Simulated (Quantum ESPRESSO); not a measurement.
# Tuning the work function of Al(100), part 5 of 8

Wanted: work-function changes of Al(100) along a row of adsorbates.

Quantum ESPRESSO 7.5; plane-wave DFT, PBE, GBRV ultrasoft pseudopotentials.

So far. Step 6 (SCF with pw.x, O overlayer): Inside the slab this potential holds the local part of the pseudopotentials, which can be repulsive at the nuclei; only its value in the vacuum has a meaning of its own. Step 7 (Projections on atomic orbitals, O overlayer): The atomic orbitals miss 1.3 % of the occupied states; for empty states the projections can miss much more.

### 8. Relaxing the ions, Se overlayer

System of this step: Al(100), 5 layers, one monolayer of Se on hollow sites. The cell holds 6 atoms: 5 Al and 1 Se. Cell: a = 2.864 Å, b = 2.864 Å, c = 27.100 Å, α = 90.0°, β = 90.0°, γ = 90.0°. It derives from Al. Vacuum lies along c.

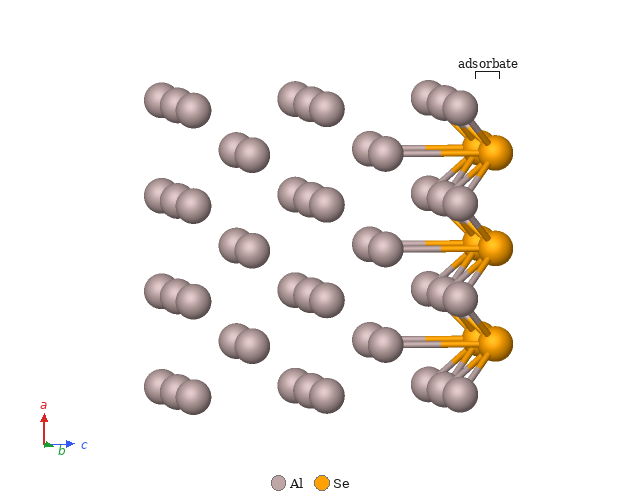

The cell of this step (aluminium light grey, selenium orange). 3×2×1 cells are drawn. Some periodic images of atoms are drawn too.

Se.relax.in

```
&control
  prefix = 'Se.relax'
  outdir = './out'
  pseudo_dir = './pseudo'
  nstep = 40
  forc_conv_thr = 0.001
  calculation = 'relax'
/
&system
  ibrav = 0
  nat = 6
  ntyp = 2
  ecutwfc = 40
  ecutrho = 200
  occupations = 'smearing'
  smearing = 'mv'
  degauss = 0.02
/
&electrons
  conv_thr = 1e-07
  mixing_beta = 0.4
  electron_maxstep = 120
  mixing_mode = 'local-TF'
/
&ions
/
ATOMIC_SPECIES
  Al  26.9815  al_pbe_v1.uspp.F.UPF
  Se  78.9710  se_pbe_v1.uspp.F.UPF
CELL_PARAMETERS angstrom
  2.86378246380552 0.00000000000000 0.00000000000000
  0.00000000000000 2.86378246380552 0.00000000000000
  0.00000000000000 0.00000000000000 27.10000000000000
ATOMIC_POSITIONS crystal
  Al  0.000000000000 0.000000000000 0.306273062731 0 0 0
  Al  0.500000000000 0.500000000000 0.380996309963 0 0 0
  Al  0.000000000000 0.000000000000 0.455719557196 0 0 0
  Al  0.500000000000 0.500000000000 0.530442804428
  Al  0.000000000000 0.000000000000 0.605166051661
  Se  0.500000000000 0.500000000000 0.653383906587
K_POINTS automatic
  8 8 1 0 0 0
```

Run with:

```sh
$ OMP_NUM_THREADS=1 mpirun -n 4 pw.x -nk 4 -in Se.relax.in > Se.relax.out
```

The program printed:

```text
[banner, memory and clock lines left out]
Program PWSCF v.7.5 starts
[...]
Message from routine setup:
[...]
number of electrons       =        21.00
     number of Kohn-Sham states=           15
     kinetic-energy cutoff     =      40.0000  Ry
     charge density cutoff     =     200.0000  Ry
[...]
number of k points=    15  Marzari-Vanderbilt smearing, width (Ry)=  0.0200
[...]
Dense  grid:    71623 G-vectors     FFT dimensions: (  25,  25, 240)
[...]
negative rho (up, down):  2.184E-04 0.000E+00
     Starting wfcs are   24 randomized atomic wfcs
[...]
negative rho (up, down):  1.710E-06 0.000E+00
[...]
estimated scf accuracy    <       0.43360511 Ry
[...]
negative rho (up, down):  5.992E-05 0.000E+00
[...]
estimated scf accuracy    <       0.25792176 Ry
[...]
negative rho (up, down):  5.339E-06 0.000E+00
[...]
estimated scf accuracy    <       0.01521586 Ry
[...]
negative rho (up, down):  1.544E-05 0.000E+00
[...]
estimated scf accuracy    <       0.00902878 Ry
[...]
negative rho (up, down):  4.405E-05 0.000E+00
[...]
estimated scf accuracy    <       0.00665583 Ry
[...]
negative rho (up, down):  2.358E-06 0.000E+00
[...]
estimated scf accuracy    <       0.00316663 Ry
[...]
negative rho (up, down):  7.775E-04 0.000E+00
[...]
estimated scf accuracy    <       0.00164950 Ry
[...]
negative rho (up, down):  5.147E-03 0.000E+00
[...]
estimated scf accuracy    <       0.00112794 Ry
[...]
negative rho (up, down):  2.446E-03 0.000E+00
[...]
estimated scf accuracy    <       0.00047872 Ry
[...]
negative rho (up, down):  5.046E-03 0.000E+00
[...]
estimated scf accuracy    <       0.00031870 Ry
[...]
negative rho (up, down):  1.272E-03 0.000E+00
[...]
estimated scf accuracy    <       0.00005622 Ry
[...]
negative rho (up, down):  6.825E-04 0.000E+00
[...]
estimated scf accuracy    <       0.00000725 Ry
[...]
negative rho (up, down):  3.386E-04 0.000E+00
[...]
estimated scf accuracy    <       0.00000151 Ry
[...]
negative rho (up, down):  3.370E-04 0.000E+00
[...]
estimated scf accuracy    <       0.00000016 Ry
[...]
negative rho (up, down):  3.285E-04 0.000E+00
[...]
the Fermi energy is     1.3981 ev
!    total energy              =     -77.04440965 Ry
     estimated scf accuracy    <       0.00000008 Ry
     smearing contrib. (-TS)   =       0.00056296 Ry
     internal energy E=F+TS    =     -77.04497261 Ry
[...]
one-electron contribution =    -494.16706168 Ry
     hartree contribution      =     252.95037810 Ry
     xc contribution           =     -51.37858570 Ry
     ewald contribution        =     215.55029667 Ry
     convergence has been achieved in  15 iterations
     negative rho (up, down):  3.285E-04 0.000E+00
[...]
Total force =     0.116045     Total SCF correction =     0.000185
[...]
negative rho (up, down):  3.209E-04 0.000E+00
[...]
negative rho (up, down):  3.516E-04 0.000E+00
[...]
estimated scf accuracy    <       0.02448604 Ry
[...]
negative rho (up, down):  3.890E-04 0.000E+00
[...]
estimated scf accuracy    <       0.00554134 Ry
[...]
negative rho (up, down):  3.870E-04 0.000E+00
[...]
estimated scf accuracy    <       0.00008984 Ry
[...]
negative rho (up, down):  3.941E-04 0.000E+00
[...]
estimated scf accuracy    <       0.00005055 Ry
[...]
negative rho (up, down):  3.879E-04 0.000E+00
[...]
estimated scf accuracy    <       0.00008045 Ry
[...]
negative rho (up, down):  3.785E-04 0.000E+00
[...]
estimated scf accuracy    <       0.00000063 Ry
[...]
negative rho (up, down):  3.638E-04 0.000E+00
[...]
estimated scf accuracy    <       0.00000051 Ry
[...]
negative rho (up, down):  3.332E-04 0.000E+00
[...]
the Fermi energy is     1.4112 ev
!    total energy              =     -77.05657758 Ry
     estimated scf accuracy    <       0.00000007 Ry
     smearing contrib. (-TS)   =       0.00050805 Ry
     internal energy E=F+TS    =     -77.05708563 Ry
[...]
one-electron contribution =    -490.97369060 Ry
     hartree contribution      =     251.34209535 Ry
     xc contribution           =     -51.33409672 Ry
     ewald contribution        =     213.90860634 Ry
     convergence has been achieved in   8 iterations
     negative rho (up, down):  3.332E-04 0.000E+00
[...]
Total force =     0.094136     Total SCF correction =     0.000100
[...]
WARNING: bfgs curvature condition failed, Theta= 0.987
[...]
negative rho (up, down):  3.191E-04 0.000E+00
[...]
negative rho (up, down):  3.415E-04 0.000E+00
[...]
estimated scf accuracy    <       0.01432467 Ry
[...]
negative rho (up, down):  3.868E-04 0.000E+00
[...]
estimated scf accuracy    <       0.00412411 Ry
[...]
negative rho (up, down):  3.894E-04 0.000E+00
[...]
estimated scf accuracy    <       0.00003208 Ry
[...]
negative rho (up, down):  3.865E-04 0.000E+00
[...]
estimated scf accuracy    <       0.00001218 Ry
[...]
negative rho (up, down):  3.830E-04 0.000E+00
[...]
estimated scf accuracy    <       0.00000353 Ry
[...]
negative rho (up, down):  3.675E-04 0.000E+00
[...]
estimated scf accuracy    <       0.00000070 Ry
[...]
negative rho (up, down):  3.515E-04 0.000E+00
[...]
estimated scf accuracy    <       0.00000019 Ry
[...]
negative rho (up, down):  3.358E-04 0.000E+00
[...]
estimated scf accuracy    <       0.00000008 Ry
[...]
negative rho (up, down):  3.187E-04 0.000E+00
[...]
the Fermi energy is     1.4237 ev
!    total energy              =     -77.06690918 Ry
     estimated scf accuracy    <       0.00000004 Ry
     smearing contrib. (-TS)   =       0.00101224 Ry
     internal energy E=F+TS    =     -77.06792142 Ry
[...]
one-electron contribution =    -487.39907653 Ry
     hartree contribution      =     249.54501214 Ry
     xc contribution           =     -51.29018162 Ry
     ewald contribution        =     212.07632459 Ry
     convergence has been achieved in   9 iterations
     negative rho (up, down):  3.187E-04 0.000E+00
[...]
Total force =     0.070507     Total SCF correction =     0.000420
[...]
negative rho (up, down):  2.731E-04 0.000E+00
[...]
negative rho (up, down):  3.098E-04 0.000E+00
[...]
estimated scf accuracy    <       0.03020815 Ry
[...]
negative rho (up, down):  3.621E-04 0.000E+00
[...]
estimated scf accuracy    <       0.00492492 Ry
[...]
hartree contribution      =     241.03288020 Ry
     xc contribution           =     -51.15203573 Ry
     ewald contribution        =     203.46020279 Ry
     convergence has been achieved in   9 iterations
     negative rho (up, down):  3.156E-04 0.000E+00
[...]
Total force =     0.008929     Total SCF correction =     0.000049
[...]
negative rho (up, down):  3.084E-04 0.000E+00
[...]
negative rho (up, down):  3.094E-04 0.000E+00
[...]
estimated scf accuracy    <       0.00025013 Ry
[...]
negative rho (up, down):  3.159E-04 0.000E+00
[...]
estimated scf accuracy    <       0.00011321 Ry
[...]
negative rho (up, down):  3.154E-04 0.000E+00
[...]
estimated scf accuracy    <       0.00000619 Ry
[...]
negative rho (up, down):  3.174E-04 0.000E+00
[...]
estimated scf accuracy    <       0.00000286 Ry
[...]
negative rho (up, down):  3.177E-04 0.000E+00
[...]
estimated scf accuracy    <       0.00000026 Ry
[...]
negative rho (up, down):  3.165E-04 0.000E+00
[...]
estimated scf accuracy    <       0.00000005 Ry
[...]
negative rho (up, down):  3.152E-04 0.000E+00
[...]
estimated scf accuracy    <          6.1E-09 Ry
[...]
negative rho (up, down):  3.111E-04 0.000E+00
[...]
estimated scf accuracy    <          4.2E-09 Ry
[...]
negative rho (up, down):  3.077E-04 0.000E+00
[...]
the Fermi energy is     1.4580 ev
!    total energy              =     -77.08499007 Ry
     estimated scf accuracy    <          2.2E-09 Ry
     smearing contrib. (-TS)   =      -0.00092867 Ry
     internal energy E=F+TS    =     -77.08406139 Ry
[...]
one-electron contribution =    -468.95397142 Ry
     hartree contribution      =     240.29792012 Ry
     xc contribution           =     -51.14684681 Ry
     ewald contribution        =     202.71883672 Ry
     convergence has been achieved in   9 iterations
     negative rho (up, down):  3.077E-04 0.000E+00
[...]
Total force =     0.005837     Total SCF correction =     0.000059
[...]
negative rho (up, down):  3.038E-04 0.000E+00
[...]
negative rho (up, down):  3.049E-04 0.000E+00
[...]
estimated scf accuracy    <       0.00009605 Ry
[...]
negative rho (up, down):  3.115E-04 0.000E+00
[...]
estimated scf accuracy    <       0.00004972 Ry
[...]
negative rho (up, down):  3.118E-04 0.000E+00
[...]
estimated scf accuracy    <       0.00000903 Ry
[...]
negative rho (up, down):  3.148E-04 0.000E+00
[...]
estimated scf accuracy    <       0.00000338 Ry
[...]
negative rho (up, down):  3.140E-04 0.000E+00
[...]
estimated scf accuracy    <       0.00000011 Ry
[...]
negative rho (up, down):  3.119E-04 0.000E+00
[...]
estimated scf accuracy    <       0.00000005 Ry
[...]
negative rho (up, down):  3.084E-04 0.000E+00
[...]
estimated scf accuracy    <       0.00000001 Ry
[...]
negative rho (up, down):  3.017E-04 0.000E+00
[...]
the Fermi energy is     1.4582 ev
!    total energy              =     -77.08508144 Ry
     estimated scf accuracy    <          1.9E-09 Ry
     smearing contrib. (-TS)   =      -0.00078438 Ry
     internal energy E=F+TS    =     -77.08429707 Ry
[...]
one-electron contribution =    -467.67846224 Ry
     hartree contribution      =     239.66139674 Ry
     xc contribution           =     -51.14188559 Ry
     ewald contribution        =     202.07465403 Ry
     convergence has been achieved in   8 iterations
     negative rho (up, down):  3.017E-04 0.000E+00
[...]
Total force =     0.006068     Total SCF correction =     0.000059
[...]
negative rho (up, down):  2.997E-04 0.000E+00
[...]
negative rho (up, down):  2.983E-04 0.000E+00
[...]
estimated scf accuracy    <       0.00002233 Ry
[...]
negative rho (up, down):  2.995E-04 0.000E+00
[...]
estimated scf accuracy    <       0.00001958 Ry
[...]
negative rho (up, down):  3.014E-04 0.000E+00
[...]
estimated scf accuracy    <       0.00000877 Ry
[...]
negative rho (up, down):  3.066E-04 0.000E+00
[...]
estimated scf accuracy    <       0.00000521 Ry
[...]
negative rho (up, down):  3.063E-04 0.000E+00
[...]
estimated scf accuracy    <       0.00000005 Ry
[...]
negative rho (up, down):  3.052E-04 0.000E+00
[...]
estimated scf accuracy    <       0.00000002 Ry
[...]
negative rho (up, down):  3.036E-04 0.000E+00
[...]
estimated scf accuracy    <       0.00000002 Ry
[...]
negative rho (up, down):  3.006E-04 0.000E+00
[...]
estimated scf accuracy    <          5.2E-09 Ry
[...]
negative rho (up, down):  2.980E-04 0.000E+00
[...]
the Fermi energy is     1.4573 ev
!    total energy              =     -77.08513829 Ry
     estimated scf accuracy    <          3.3E-10 Ry
     smearing contrib. (-TS)   =      -0.00069275 Ry
     internal energy E=F+TS    =     -77.08444555 Ry
[...]
one-electron contribution =    -466.82588907 Ry
     hartree contribution      =     239.23598846 Ry
     xc contribution           =     -51.13866423 Ry
     ewald contribution        =     201.64411929 Ry
     convergence has been achieved in   9 iterations
     negative rho (up, down):  2.980E-04 0.000E+00
[...]
Total force =     0.006449     Total SCF correction =     0.000026
[...]
negative rho (up, down):  2.954E-04 0.000E+00
[...]
negative rho (up, down):  2.937E-04 0.000E+00
[...]
estimated scf accuracy    <       0.00002587 Ry
[...]
negative rho (up, down):  2.947E-04 0.000E+00
[...]
estimated scf accuracy    <       0.00001808 Ry
[...]
negative rho (up, down):  2.960E-04 0.000E+00
[...]
estimated scf accuracy    <       0.00000458 Ry
[...]
negative rho (up, down):  2.993E-04 0.000E+00
[...]
estimated scf accuracy    <       0.00000348 Ry
[...]
negative rho (up, down):  2.995E-04 0.000E+00
[...]
estimated scf accuracy    <       0.00000011 Ry
[...]
negative rho (up, down):  2.993E-04 0.000E+00
[...]
estimated scf accuracy    <       0.00000002 Ry
[...]
negative rho (up, down):  2.987E-04 0.000E+00
[...]
estimated scf accuracy    <          9.1E-09 Ry
[...]
negative rho (up, down):  2.960E-04 0.000E+00
[...]
estimated scf accuracy    <          2.2E-09 Ry
[...]
negative rho (up, down):  2.938E-04 0.000E+00
[...]
the Fermi energy is     1.4574 ev
!    total energy              =     -77.08521761 Ry
     estimated scf accuracy    <          2.9E-10 Ry
     smearing contrib. (-TS)   =      -0.00061541 Ry
     internal energy E=F+TS    =     -77.08460220 Ry
[...]
one-electron contribution =    -465.87839443 Ry
     hartree contribution      =     238.76341239 Ry
     xc contribution           =     -51.13525044 Ry
     ewald contribution        =     201.16563028 Ry
     convergence has been achieved in   9 iterations
     negative rho (up, down):  2.938E-04 0.000E+00
[...]
Total force =     0.006663     Total SCF correction =     0.000018
[...]
negative rho (up, down):  2.887E-04 0.000E+00
[...]
negative rho (up, down):  2.872E-04 0.000E+00
[...]
estimated scf accuracy    <       0.00007115 Ry
[...]
negative rho (up, down):  2.890E-04 0.000E+00
[...]
estimated scf accuracy    <       0.00004006 Ry
[...]
negative rho (up, down):  2.901E-04 0.000E+00
[...]
estimated scf accuracy    <       0.00000899 Ry
[...]
negative rho (up, down):  2.919E-04 0.000E+00
[...]
estimated scf accuracy    <       0.00000321 Ry
[...]
negative rho (up, down):  2.921E-04 0.000E+00
[...]
estimated scf accuracy    <       0.00000011 Ry
[...]
negative rho (up, down):  2.924E-04 0.000E+00
[...]
estimated scf accuracy    <       0.00000005 Ry
[...]
negative rho (up, down):  2.919E-04 0.000E+00
[...]
estimated scf accuracy    <          7.5E-09 Ry
[...]
negative rho (up, down):  2.897E-04 0.000E+00
[...]
estimated scf accuracy    <          3.6E-09 Ry
[...]
negative rho (up, down):  2.867E-04 0.000E+00
[...]
```

Run time: 3.5 min. Hardware: 4 MPI ranks of Arm Neoverse V1, shared host; peak memory 0.65 GiB.

Relaxation path:

```
step  energy less that of the first step (eV)  largest force (eV/Å)
   1                                   0.0000                2.2284
   2                                  -0.1656                1.8424
   3                                  -0.3061                1.4177
   4                                  -0.4404                0.8545
   5                                  -0.5271                0.3992
   6                                  -0.5382                0.4514
   7                                  -0.5438                0.2602
   8                                  -0.5483                0.1614
   9                                  -0.5521                0.1343
  10                                  -0.5534                0.1222
  11                                  -0.5541                0.1467
  12                                  -0.5552                0.1579
  13                                  -0.5570                0.1588
  14                                  -0.5596                0.1409
  15                                  -0.5624                0.0847
  16                                  -0.5631                0.0355
  17                                  -0.5633                0.0143
```

The atoms that moved most (Å):

```
atom     dx     dy      dz  length
 Se6  0.000  0.000   0.460   0.460
 Al5  0.000  0.000  -0.111   0.111
 Al4  0.000  0.000  -0.038   0.038
```

The relaxation lowers the energy by 94 meV an atom. On the free atoms the largest force ends at 0.014 eV/Å.

This step gave:

```
free energy  : -1048.8059 eV
Fermi energy : 1.480 eV
```

[end of part 5 of 8]

[Logs are printed without paths, hosts, clocks, repeated set-up lines and the standing remarks that a program may print on its own settings, such as how far it seeks lower states.]

[Hosts, paths, dates, database ids (printed as entryN), source tags and the programs' standing remarks are cut or masked in the printed files.]

[Maps of the electrostatic potential energy from the unnamed code leave out the sawtooth potential of an applied field or a dipole correction, so their vacuum need not be flat; planar profiles and work functions include it.]
